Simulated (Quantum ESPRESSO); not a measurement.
# Band gap under strain: 2H-MoSTe monolayer

Runs of 2H-MoSTe monolayer, by vdW-DF-cx in Quantum ESPRESSO; each point is a run of its own. Spin–orbit coupling is left out.

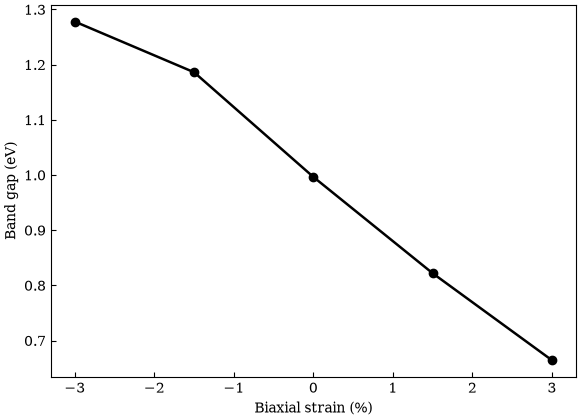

The gap is 1.00 eV in the starting cell, from which the strain counts, 1.28 eV at −3 % and 0.66 eV at +3 %. Among these cells the one at −1.5 % has the lowest energy, so the starting cell isn't quite the equilibrium of this functional. The gaps are taken between the mesh's k-points, so a finer mesh can make them a little smaller.

Unless a measurement is named, the values are calculated.

Run time: 6.8 min on 2 MPI ranks of Arm Neoverse V2, shared host (Quantum ESPRESSO, whole script of 5 runs, vdW-DF-cx, TeMoS, k-mesh 12×12×1, cutoff 40 Ry).

[This study's Quantum ESPRESSO runs used version 7.5.]
